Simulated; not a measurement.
## Electron–phonon scattering in Nb2S2N MXene sheet

Question: is the lattice of Nb2S2N MXene sheet stable, and if so, what are its coupling constant and resistivity?

Program: an electronic-structure code. Level of theory: DFT PBEsol, scalar-relativistic, plane waves, PAW. Results are calculated unless marked as measured.

### 1. The structure

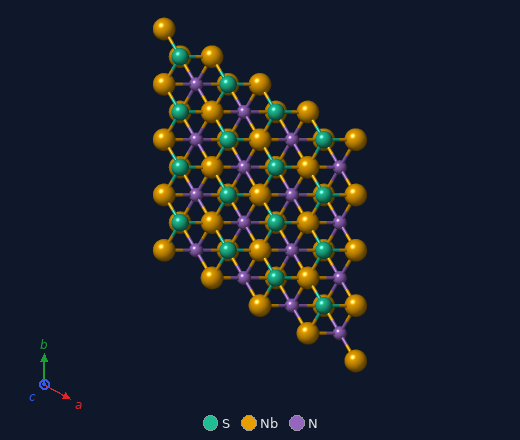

Start, viewed from above; sulfur teal, niobium orange, nitrogen purple. 4×4×1 cells are drawn. Bonds to atoms that aren't drawn are left out. Some periodic images of atoms are drawn too.

The cell holds 5 atoms: 2 S, 2 Nb and 1 N. Its edges and angles: a = 3.130 Å, b = 3.130 Å, c = 17.400 Å, α = 90.0°, β = 90.0°, γ = 120.0°. Vacuum lies along c.

Coordinates:

```cif
data_structure
_symmetry_space_group_name_H-M 'P 1'
_symmetry_Int_Tables_number 1
_cell_length_a 3.1300
_cell_length_b 3.1300
_cell_length_c 17.4000
_cell_angle_alpha 90.000
_cell_angle_beta 90.000
_cell_angle_gamma 120.000
_cell_volume 147.63
loop_
_atom_site_label
_atom_site_type_symbol
_atom_site_fract_x
_atom_site_fract_y
_atom_site_fract_z
_atom_site_occupancy
S1 S 0.00000 0.00000 0.37356 1
Nb2 Nb 0.33333 0.66667 0.43391 1
N3 N 0.66667 0.33333 0.50000 1
Nb4 Nb 0.00000 0.00000 0.56609 1
S5 S 0.33333 0.66667 0.62644 1
```

### 2. Rough relaxation

The start is far from rest, so a relaxation with loose thresholds does the first part.

input.yaml reads:

```yaml
crystal:
  lattice:
    - [3.13, 0.0, 0.0]
    - [-1.565, 2.71066, 0.0]
    - [0.0, 0.0, 17.4]
  atoms:
    - { symbol: S, position: [0.0, 0.0, 0.37356322] }
    - { symbol: Nb, position: [0.33333333, 0.66666667, 0.43390805] }
    - { symbol: "N", position: [0.66666667, 0.33333333, 0.5] }
    - { symbol: Nb, position: [0.0, 0.0, 0.56609195] }
    - { symbol: S, position: [0.33333333, 0.66666667, 0.62643678] }
  periodic: [true, true, false]
kpoints:
  mp_grid: { grid: [9, 9, 1] }
hamiltonian:
  xc: pbesol
scf:
  occupations: { method: gaussian, width: 0.1 }
output:
  forces: true
  stress: true
  eigenvalues: true
relax:
  adjacent_minimum: "off"
  f_tol: 0.05
  max_steps: 80
  cell: { stress_2d_tol: 0.02 }
```

On the command line:

```sh
$ dft run input.yaml --threads 4 --pin off --max-ram 16384MiB --backend cpu --events-out ev --progress --plain --runs-dir out
```

Numbers of over 12 decimals in the logs are rounded to 6 here.

The log of the run:

```text
Warning: crystal.periodic: the lattice vector that does not repeat stood 0.000° off the slab's normal, 17.400 Å along it as the deck builds it. The run solves the slab on a vector along the normal, 32.600 Å long, with every atom where it was (on the deck's vector they left 13.00 Å outside them, and the widest stretch free of ions among them is 1.15 Å). A fractional position that the run reports is one of the run's ce [...]
The last accepted step is kept in <dir> (removed where the run ends without a failure and the disk answers)
crystal.periodic: the lattice vector that does not repeat stood 0.000° off the slab's normal, 17.400 Å along it as the deck builds it. The run solves the slab on a vector along the normal, 32.600 Å long, with every atom where it was (on the deck's vector they left 13.00 Å outside them, and the widest stretch free of ions among them is 1.15 Å). A fractional position that the run reports is one of the run's cell, which [...]
Engine: dft, aarch64-unknown-linux-gnu
Pseudopotentials: kind: paw
Pseudopotential: S, paw, valence charge 6, recommended cutoff 420 eV (normal), S.paw
Pseudopotential: Nb, paw, valence charge 13, recommended cutoff 420 eV (normal), Nb.paw
Pseudopotential: N, paw, valence charge 5, recommended cutoff 420 eV (normal), N.paw
Functional definition: PBEsol
  exchange = pbesol_x
  correlation = pbesol_c
Crystal: 5 atoms, lattice volume = 276.590 Å³
Basis set: ecut = 420 eV, 5353 PW (Γ), exchange–correlation on 48×48×450 points (8 copies of the dense FFT grid, shifted against one another)
Bands: 27, of which v1, the nominal top of the filled ones, is band 22 counted from 1 (21 counted from 0)
Symmetry: 12 space group operations
Space group: P-3m1 (ITA 164), of the structure as read, at distance tolerance 6.5e-5 Å
k-points: 12 of 81
Non-local potential: S, projectors of the file, l = 0: 2, l = 1: 2, l = 2: 2
Non-local potential: Nb, projectors of the file, l = 0: 3, l = 1: 2, l = 2: 2, l = 3: 1
Non-local potential: N, projectors of the file, l = 0: 2, l = 1: 2, l = 2: 1
PAW form: soft (Blöchl's): semilocal exchange-correlation on the pseudo side does not see the compensation charge
PAW frozen core: S, regenerated for the run's functional, and the local potential with it (the file was generated under x = pbe(κ = 0.804, μ = 0.219515), c = pbe(β = 0.066725))
PAW frozen core: Nb, regenerated for the run's functional, and the local potential with it (the file was generated under x = pbe(κ = 0.804, μ = 0.219515), c = pbe(β = 0.066725))
PAW frozen core: N, regenerated for the run's functional, and the local potential with it (the file was generated under x = pbe(κ = 0.804, μ = 0.219515), c = pbe(β = 0.066725))
PAW one-centre angular grid: S, 110 points (default); XC on 64 Gauss nodes
PAW one-centre angular grid: Nb, 590 points (default); XC on 64 Gauss nodes
PAW one-centre angular grid: N, 110 points (default); XC on 64 Gauss nodes
Initial density: superposition of atomic densities (neutral atoms: chi_scale 0, normalization atom), corrected by the library's trained network
Initial wavefunctions: pseudopotential atomic-orbital guess
Functional: x = pbesol(κ = 0.804, μ = 0.123457), c = pbesol(β = 0.046)
SCF iter   1: F=—  HF=-11137.262748 eV  |F-HF|=—  |Δ(HF+E_count)|=         —  Δρ=5.42e-3  dr2=5.90e-2  ethr=1.77e-3  ⟨swp⟩=14.4  Hψ=2904  notcnv=0
preconditioner: auto → LDOS  [metal: Δε(μ)=0.060 eV  Ē_g=9.193 eV  σ=0.100 eV  W_gap=0.33  n_scr=20 (ndim 8)  ℏωp=11.6 eV  f_vac=0.753  D(μ)=3.54/eV (n_scr^D=14)  β→1.0]
SCF iter   2: F=—  HF=-11137.258528 eV  |F-HF|=—  |Δ(HF+E_count)|=   4.22e-3  Δρ=2.54e-3  dr2=2.26e-2  ethr=1.37e-4  ⟨swp⟩=3.5  Hψ=991  notcnv=0  defer=6
SCF iter   3: F=—  HF=-11137.251188 eV  |F-HF|=—  |Δ(HF+E_count)|=   7.34e-3  Δρ=6.40e-4  dr2=1.09e-3  ethr=5.26e-5  ⟨swp⟩=3.1  Hψ=780  notcnv=0  defer=6
SCF iter   4: F=—  HF=-11137.250930 eV  |F-HF|=—  |Δ(HF+E_count)|=   2.58e-4  Δρ=1.08e-4  dr2=4.23e-5  ethr=2.53e-6  ⟨swp⟩=3.7  Hψ=807  notcnv=0  defer=6
SCF iter   5: F=—  HF=-11137.250754 eV  |F-HF|=—  |Δ(HF+E_count)|=   1.75e-4  Δρ=2.24e-5  dr2=2.24e-6  ethr=9.83e-8  ⟨swp⟩=3.8  Hψ=816  notcnv=0  defer=6
SCF iter   6: F=—  HF=-11137.250756 eV  |F-HF|=—  |Δ(HF+E_count)|=   2.25e-6  Δρ=7.34e-6  dr2=1.87e-7  ethr=5.20e-9  ⟨swp⟩=4.2  Hψ=783  notcnv=0  defer=6
SCF iter   7: F=-11137.250757 eV  HF=-11137.250756 eV  |F-HF|=5.00e-8  |Δ(HF+E_count)|=   1.41e-7  Δρ=1.92e-6  dr2=2.68e-8  ethr=2.33e-10  ⟨swp⟩=17.3  Hψ=2369  notcnv=0
SCF 1 converged in 7 iterations: F = -11137.250757 eV  dr2 = 2.68e-8
  greatest PAW one-centre occupation: 0.998 electrons in one spin orbital (limit 2), on the Nb atom at site 3 (counted from 0), in its partial waves of l = 0
relax step   1: F+E_penalty+E_count = -11137.25075653 eV  Δ(F+E_penalty+E_count) = +0.000e0 eV  max|allowed force component| = 1.245e1 eV/Å  Δτ_max = 0.0000 Å  P = +74.898 N/m  Ω = 276.590 Å³  fix = [c, alpha, beta]  reactions: c +0.000 N/m  (7 SCF iters, dr2 threshold 1.00e-7 eV, accepted)
Crystal: 5 atoms, lattice volume = 286.607 Å³
Basis set: ecut = 420 eV, 5653 PW (Γ), exchange–correlation on 48×48×450 points (8 copies of the dense FFT grid, shifted against one another)
Initial density: handed on by an earlier stage of this run
Initial wavefunctions: those handed on with the density
iter 1 solved again at ethr=3.03e-3 eV; its pass at ethr=3.10e-3 eV (dr2=1.30e0 eV) is discarded
SCF iter   1: F=—  HF=-11143.100428 eV  |F-HF|=—  |Δ(HF+E_count)|=         —  Δρ=1.17e-2  dr2=1.31e0  ethr=3.03e-3  ⟨swp⟩=1.4  Hψ=2758  notcnv=0
preconditioner: auto → LDOS  [insulator: Δε(μ)=0.162 eV  Ē_g=9.051 eV  σ=0.100 eV  W_gap=0.66  n_scr=20 (ndim 8)  ℏωp=11.4 eV  f_vac=0.743  D(μ)=1.04/eV (n_scr^D=8)  ε∞_Penn≈2.6  β→1.0]
SCF iter   2: F=—  HF=-11143.388734 eV  |F-HF|=—  |Δ(HF+E_count)|=   2.88e-1  Δρ=1.45e-2  dr2=3.18e0  ethr=3.03e-3  ⟨swp⟩=6.4  Hψ=1172  notcnv=0  defer=2  recentre
SCF iter   3: F=—  HF=-11142.856463 eV  |F-HF|=—  |Δ(HF+E_count)|=   5.32e-1  Δρ=2.06e-3  dr2=2.55e-2  ethr=3.03e-3  ⟨swp⟩=4.3  Hψ=724  notcnv=0  defer=10
SCF iter   4: F=—  HF=-11142.859243 eV  |F-HF|=—  |Δ(HF+E_count)|=   2.78e-3  Δρ=8.99e-4  dr2=3.50e-3  ethr=5.93e-5  ⟨swp⟩=3.6  Hψ=788  notcnv=0  defer=10
SCF iter   5: F=—  HF=-11142.858321 eV  |F-HF|=—  |Δ(HF+E_count)|=   9.22e-4  Δρ=2.41e-4  dr2=2.11e-4  ethr=8.14e-6  ⟨swp⟩=3.5  Hψ=695  notcnv=0  defer=10
SCF iter   6: F=—  HF=-11142.858048 eV  |F-HF|=—  |Δ(HF+E_count)|=   2.73e-4  Δρ=7.39e-5  dr2=2.42e-5  ethr=4.91e-7  ⟨swp⟩=3.4  Hψ=799  notcnv=0  defer=10
[...]
SCF 3 converged in 6 iterations: F = -11144.569238 eV  dr2 = 4.96e-7
relax step   3: F+E_penalty+E_count = -11144.56923764 eV  Δ(F+E_penalty+E_count) = -1.711e0 eV  max|allowed force component| = 2.102e0 eV/Å  Δτ_max = 0.1944 Å  P = +15.190 N/m  Ω = 289.764 Å³  energy of the carried Pulay correction = -3.113e-3 eV  fix = [c, alpha, beta]  reactions: c +0.000 N/m  (6 SCF iters, dr2 threshold 5.00e-7 eV, accepted)
[...]
relax step   4: F+E_penalty+E_count = -11144.97415232 eV  Δ(F+E_penalty+E_count) = -4.049e-1 eV  max|allowed force component| = 9.381e-1 eV/Å  Δτ_max = 0.1348 Å  P = +1.568 N/m  Ω = 298.642 Å³  energy of the carried Pulay correction = -5.130e-3 eV  fix = [c, alpha, beta]  reactions: c +0.000 N/m  (8 SCF iters, dr2 threshold 5.00e-7 eV, accepted)
[...]
relax step   5: F+E_penalty+E_count = -11145.00544363 eV  Δ(F+E_penalty+E_count) = -3.129e-2 eV  max|allowed force component| = 1.024e-1 eV/Å  Δτ_max = 0.0253 Å  P = -0.061 N/m  Ω = 301.312 Å³  energy of the carried Pulay correction = -5.725e-3 eV  fix = [c, alpha, beta]  reactions: c -0.000 N/m  (6 SCF iters, dr2 threshold 5.00e-7 eV, accepted)
[...]
relax step   6: F+E_penalty+E_count = -11145.00619482 eV  Δ(F+E_penalty+E_count) = -7.512e-4 eV  max|allowed force component| = 1.588e-3 eV/Å  Δτ_max = 0.0071 Å  P = +0.035 N/m  Ω = 300.692 Å³  energy of the carried Pulay correction = -5.587e-3 eV  fix = [c, alpha, beta]  reactions: c +0.000 N/m  (4 SCF iters, dr2 threshold 5.00e-7 eV, accepted)
[...]
relax step   7: F+E_penalty+E_count = -11145.00617872 eV  Δ(F+E_penalty+E_count) = +1.610e-5 eV  max|allowed force component| = 2.841e-4 eV/Å  Δτ_max = 0.0005 Å  P = +0.003 N/m  Ω = 300.781 Å³  energy of the carried Pulay correction = -5.607e-3 eV  fix = [c, alpha, beta]  reactions: c +0.000 N/m  (4 SCF iters, dr2 threshold 1.47e-9 eV, accepted)
[...]
relax step   8: F+E_penalty+E_count = -11145.01463920 eV  Δ(F+E_penalty+E_count) = -8.460e-3 eV  max|allowed force component| = 1.369e-4 eV/Å  Δτ_max = 0.0000 Å  P = +0.146 N/m  Ω = 300.781 Å³  fix = [c, alpha, beta]  reactions: c +0.000 N/m  stress off target by 1.46e-1 N/m on what of the cell is left free  SCF on the basis re-selected at this cell (its energy is not comparable with the rows above)  (7 SCF iters)
[...]
relax step   9: F+E_penalty+E_count = -11145.01461814 eV  Δ(F+E_penalty+E_count) = +2.106e-5 eV  max|allowed force component| = 1.875e-4 eV/Å  Δτ_max = 0.0015 Å  P = +0.002 N/m  Ω = 301.137 Å³  energy of the carried Pulay correction = -7.134e-5 eV  fix = [c, alpha, beta]  reactions: c +0.000 N/m  (5 SCF iters, dr2 threshold 2.56e-8 eV, accepted)
iter 1 solved again at ethr=1.50e-7 eV; its pass at ethr=3.10e-3 eV (dr2=6.46e-5 eV) is discarded
SCF iter   1: F=—  HF=-11145.014826 eV  |F-HF|=—  |Δ(HF+E_count)|=         —  Δρ=3.33e-6  dr2=2.92e-9  ethr=1.50e-7  ⟨swp⟩=7.1  Hψ=4287  notcnv=0
eigensolver tolerance schedule: the retry pair's looser diagonalisation over-reported the residual by 22135.78 of it (diagonalisation noise at an unbounded share of the residual, at the tolerance the schedule requests for it); recorded, not acted on — ethr = c·dr2/N_el stays at c = 1.0e-1
preconditioner: auto → LDOS  [insulator: Δε(μ)=0.167 eV  Ē_g=8.053 eV  σ=0.100 eV  W_gap=0.52  n_scr=20 (ndim 8)  ℏωp=11.1 eV  f_vac=0.723  D(μ)=1.84/eV (n_scr^D=10)  ε∞_Penn≈2.9  β→1.0]
SCF iter   2: F=—  HF=-11145.014655 eV  |F-HF|=—  |Δ(HF+E_count)|=   1.70e-4  Δρ=1.11e-6  dr2=4.13e-9  ethr=6.78e-12  ⟨swp⟩=6.9  Hψ=1563  notcnv=0
SCF iter   3: F=—  HF=-11145.014655 eV  |F-HF|=—  |Δ(HF+E_count)|=   2.39e-9  Δρ=3.57e-7  dr2=1.67e-10  ethr=6.78e-12  ⟨swp⟩=2.8  Hψ=567  notcnv=0
SCF iter   4: F=—  HF=-11145.014655 eV  |F-HF|=—  |Δ(HF+E_count)|=   1.06e-8  Δρ=1.06e-7  dr2=7.99e-11  ethr=1.00e-12  ⟨swp⟩=3.8  Hψ=718  notcnv=0
SCF iter   5: F=—  HF=-11145.014655 eV  |F-HF|=—  |Δ(HF+E_count)|=   1.68e-8  Δρ=6.16e-8  dr2=1.77e-11  ethr=1.00e-12  ⟨swp⟩=1.2  Hψ=337  notcnv=0
SCF iter   6: F=-11145.014655 eV  HF=-11145.014655 eV  |F-HF|=4.86e-9  |Δ(HF+E_count)|=   2.31e-8  Δρ=2.20e-8  dr2=2.15e-12  ethr=1.00e-12  ⟨swp⟩=14.2  Hψ=2638  notcnv=0
SCF 10 converged in 6 iterations: F = -11145.014655 eV  dr2 = 2.15e-12
relax step  10: F+E_penalty+E_count = -11145.01465538 eV  Δ(F+E_penalty+E_count) = -3.724e-5 eV  max|allowed force component| = 1.844e-4 eV/Å  Δτ_max = 0.0000 Å  P = +0.003 N/m  Ω = 301.137 Å³  fix = [c, alpha, beta]  reactions: c +0.000 N/m  stress off target by 2.71e-3 N/m on what of the cell is left free  SCF on the basis re-selected at this cell (its energy is not comparable with the rows above)  (6 SCF iters)
basis re-selected at this cell: Δ(F+E_penalty+E_count) = -3.724e-5 eV, ΔP = +0.000 N/m vs the last step (what re-selecting the basis moved, of the pressure what is left beyond the Pulay correction that the steps carried, after the strain that the cell walked since its last selection, with what the two solves' SCF thresholds leave and, on support functions, any second-order correction that the steps lacked; it is no m [...]
SCF converged after 6 iterations
Free energy (F): -11145.014655 eV
Harris-Foulkes:  -11145.014655 eV  (|F-HF|=4.86e-9)
Internal energy: -11145.005457 eV  (E = F + TS)
E sigma→0 (E₀):  -11145.010056 eV
Entropy (-TS):   -0.009198 eV (-1.840 meV/atom)
Fermi energy:    -5.381190 eV
--- Per-component energies (eV) ---
  E_band       = -1006.589788
  E_kinetic    = 1136.416816
  E_local      = -112822.355459  (includes V_loc(G=0)·N_el)
  E_nonlocal   = 342.746888
  E_hartree    = 55630.061688
  E_xc         = -603.019336
  E_vxc        = -678.768974  (∫ρ·V_xc dr)
  E_paw        = -7324.985715  (= ΣΔE_a)
  E_vpaw       = -244.752794  (= ΣTr[D̂ρ^β])
  E_aug_tail   = 0.000109  (compensation charges beyond the density's cutoff)
  E_ewald      = 52495.600137
  E_core_change = 0.529415  (= ΣΔE_core)
  E_smearing   = -0.009198  (= −TS)
  E_closure    = 0.000000  (closes the sum)
  Σ components = -11145.014655   (vs F -11145.014655, Δ=0.00e0)
--- Forces (eV/Å), atoms counted from 1 ---
  atom   1  S     -0.00000000     0.00000000    -0.00005352
  atom   2  Nb     0.00000000    -0.00000000     0.00018444
  atom   3  N     -0.00000000     0.00000000     0.00000000
  atom   4  Nb    -0.00000000     0.00000000    -0.00018444
  atom   5  S      0.00000000    -0.00000000     0.00005352
  max |Σ_I F_I| component: 1.85e-17 eV/Å
--- 2D stress c σ (N/m, compression-positive) ---
        0.002712       0.000000      -0.000000
        0.000000       0.002712      -0.000000
       -0.000000      -0.000000       0.000000
  P = ½ c Tr σ = 0.0027 N/m
--- Band table (eV; the first three rows and the last of 12) ---
  k-point 0: bands = [... 18 lower, -6.8299, -6.8299, -6.1424, -6.1424, -5.7630, -4.6605, -4.2740, -4.2740, ... 1 higher]
  k-point 1: bands = [... 18 lower, -7.3204, -7.3143, -6.5183, -5.7034, -5.3874, -4.4102, -4.0516, -4.0321, ... 1 higher]
  k-point 2: bands = [... 18 lower, -7.6761, -7.3670, -7.2581, -5.3872, -4.9757, -4.3149, -3.4913, -3.2947, ... 1 higher]
  k-point 11: bands = [... 18 lower, -8.9175, -8.9175, -5.5385, -5.5385, -5.0273, -3.1866, -3.1866, -2.7569, ... 1 higher]
--- Relaxed structure (8 steps of the walk, 8 accepted, 2 SCFs on fresh bases) ---
  F+E_penalty+E_count = -11145.01465538 eV   max|allowed force component| = 1.844e-4 eV/Å   (the final SCF, on the basis selected at the relaxed cell)
  cell:  # Å, volume = 301.1374 Å³
    - [3.265940, 0.0, 0]
    - [-1.632970, 2.828387, 0]
    - [0, 0, 32.599999888]
  atoms:
    - { symbol: S, position: [1.150418336341782e-17, -5.440092833484564e-17, 0.183058] }
    - { symbol: Nb, position: [0.333333, 0.666667, 0.232140] }
    - { symbol: N, position: [0.666667, 0.333333, 0.266871] }
    - { symbol: Nb, position: [3.257918927519766e-17, -5.4400928334845665e-17, 0.301602] }
    - { symbol: S, position: [0.333333, 0.666667, 0.350685] }
```

The job ended after 18 s (4 threads of Arm Neoverse V2, shared host; peak memory 0.68 GiB; 65 s of CPU time).

This run has no spin polarisation although its electron count is odd.

The steps of the relaxation:

```tsv
step	energy less that of the first step (eV)	largest force component (eV/Å)	volume (Å³)
1	0.0000	12.4475	276.59
2	-5.6073	6.2099	286.61
3	-7.3185	2.1023	289.76
4	-7.7234	0.9381	298.64
5	-7.7547	0.1024	301.31
6	-7.7554	0.0016	300.69
7	-7.7554	0.0003	300.78
8*	-7.7639	0.0001	300.78
9	-7.7639	0.0002	301.14
10*	-7.7639	0.0002	301.14
```

Relaxation steps marked * repeat the geometry before them on a plane-wave basis chosen anew for their cell, so energy and pressure can jump there.

The run keeps the 12 symmetry operations that it works with, so distortions that break them were not tested.

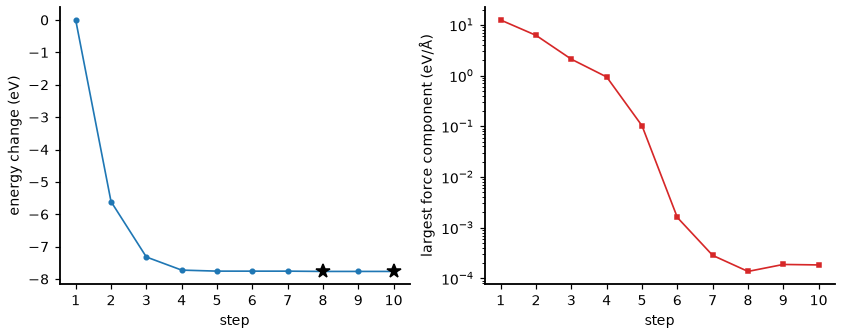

Energy and largest force along the relaxation. Stars mark steps on a basis chosen anew.

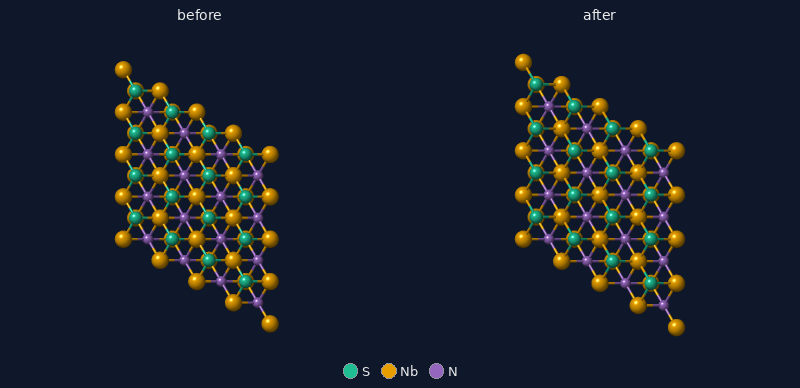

Before and after, at one scale. Bonds to atoms that aren't drawn are left out.

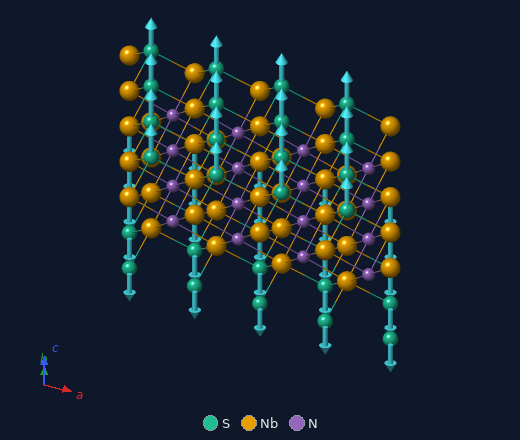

Displacements in the relaxation, exaggerated, measured against the changing cell; the longest in the cell stands for 0.53 Å. Bonds to atoms that aren't drawn are left out. 4×4×1 cells are drawn. Some periodic images of atoms are drawn too.

```tsv
cell as run	before	after	change
a (Å)	3.130	3.266	+4.3 %
b (Å)	3.130	3.266	+4.3 %
```

The atoms that moved most (Å, along periodic axes as changes of fractional coordinates times the final cell, across vacuum about the mean position):

```tsv
atom	dx	dy	dz	length
S5	0.000	0.000	0.532	0.532
S1	0.000	0.000	-0.532	0.532
Nb2	0.000	0.000	0.018	0.018
Nb4	0.000	0.000	-0.018	0.018
```

Final coordinates:

```xyz
5
Lattice="3.2659 0.0000 0.0000 -1.6330 2.8284 0.0000 0.0000 0.0000 32.6000" Properties=species:S:1:pos:R:3
S     0.0000    0.0000    5.9677
Nb    0.0000    1.8856    7.5678
N     1.6330    0.9428    8.7000
Nb    0.0000    0.0000    9.8322
S     0.0000    1.8856   11.4323
```

This step gave:

```
metallic on mesh  : yes
gap on the k-mesh : 0 eV
```

The relaxation ends with a largest force component of 1.8e-4 eV/Å.

### 3. Relaxation

Lattice constant and positions set the bands and the force constants, so the cell is relaxed first.

input.yaml, the sections that differ from step 2:

```yaml
crystal:
  lattice:
    - [3.2659403533, 0.0, 0.0]
    - [-1.6329701766, 2.8283873132, 0.0]
    - [0.0, 0.0, 32.599999888]
  atoms:
    - { symbol: S, position: [0.0, 0.0, 0.183057729] }
    - { symbol: Nb, position: [0.3333333333, 0.6666666667, 0.2321399501] }
    - { symbol: "N", position: [0.6666666667, 0.3333333333, 0.2668711666] }
    - { symbol: Nb, position: [0.0, 0.0, 0.301602383] }
    - { symbol: S, position: [0.3333333333, 0.6666666667, 0.3506846041] }
  periodic: [true, true, false]
relax:
  adjacent_minimum: "off"
  f_tol: 0.005
  max_steps: 80
  cell: { stress_2d_tol: 0.02 }
# kpoints, hamiltonian, scf, output: as in step 2
```

The log of the run:

```text
[the first part of the log is left out]
  E_core_change = 0.529415  (= ΣΔE_core)
  E_smearing   = -0.009198  (= −TS)
  E_closure    = -0.000000  (closes the sum)
  Σ components = -11145.014643   (vs F -11145.014643, Δ=0.00e0)
--- Forces (eV/Å), atoms counted from 1 ---
  atom   1  S     -0.00000000    -0.00000000    -0.00005275
  atom   2  Nb    -0.00000000    -0.00000000     0.00016423
  atom   3  N      0.00000000     0.00000000     0.00000000
  atom   4  Nb     0.00000000     0.00000000    -0.00016423
[...]
--- Relaxed structure (1 steps of the walk, 1 accepted, 1 SCFs on fresh bases) ---
[...]
cell:  # Å, volume = 320.8062 Å³
    - [3.265940, -2.8867498233028132e-11, 0.0]
    - [-1.632970, 2.828387, 0.0]
    - [0.0, 0.0, 34.729272]
  atoms:
    - { symbol: S, position: [1.4802973661453342e-17, -2.109423746732868e-17, 0.171834] }
    - { symbol: Nb, position: [0.333333, 0.666667, 0.217907] }
    - { symbol: N, position: [0.666667, 0.333333, 0.250509] }
    - { symbol: Nb, position: [1.4802973661453342e-17, -2.109423746732868e-17, 0.283111] }
    - { symbol: S, position: [0.333333, 0.666667, 0.329184] }
[key lines of the parts left out:]
P = ½ c Tr σ = 0.0028 N/m
```

Run time: 5.2 s. Hardware: 4 threads; peak memory 0.7 GiB; 18 s of CPU time.

Little changed from the start: no atom moved by 0.005 Å and no cell edge by 0.1 %.

(Continued in part 2 of 3.)

[Logs are printed without paths, hosts, clocks, repeated set-up lines and the standing remarks that a program may print on its own settings, such as how far it seeks lower states.]

[Hosts, paths, dates, database ids (printed as entryN), source tags and the programs' standing remarks are cut or masked in the printed files.]
